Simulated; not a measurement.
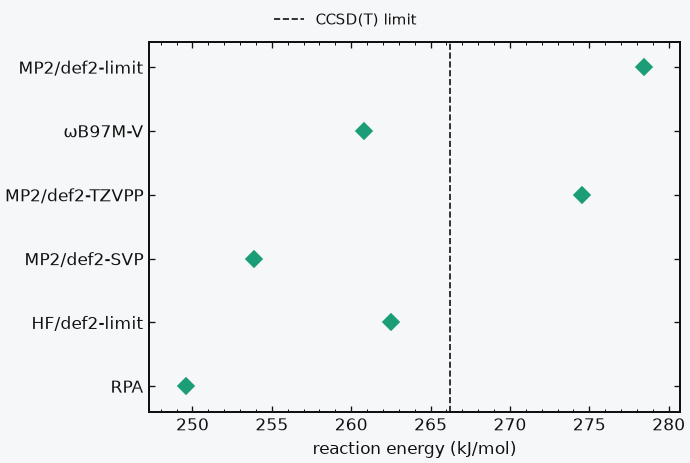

Electronic reaction energy of CH₄BrFSi (C[SiH](F)Br) → CH₄BrFSi (FC[SiH2]Br) (SMILES in brackets) at several levels (functionals in def2-TZVPP unless a basis is named), isolated molecules at PBE0-D4 triple-zeta geometries, minima by their frequencies, no zero-point or thermal terms. The line is frozen-core CCSD(T) at the basis limit (MP2 extrapolated from triple and quadruple zeta, plus CCSD(T) less MP2 in a smaller set). RPA holds a correlation term that converges slowly with the basis, so part of the distance to the limit is basis error. The distance of MP2/def2-TZVPP and MP2/def2-SVP to the limit includes basis error.

### Which level comes closest to the line (CCSD(T) limit), and which misses most?

Closest HF/def2-limit (262.5 kJ/mol), against 266.2 kJ/mol; farthest RPA (249.6 kJ/mol).

### What range do the values span, the line included?

From 249.6 kJ/mol (RPA) to 278.4 kJ/mol (MP2/def2-limit).

Caveats: no scalar relativity up to krypton; outer-core shells are correlated without core-valence functions, which makes the correlated values less sure; one conformer of each flexible molecule.
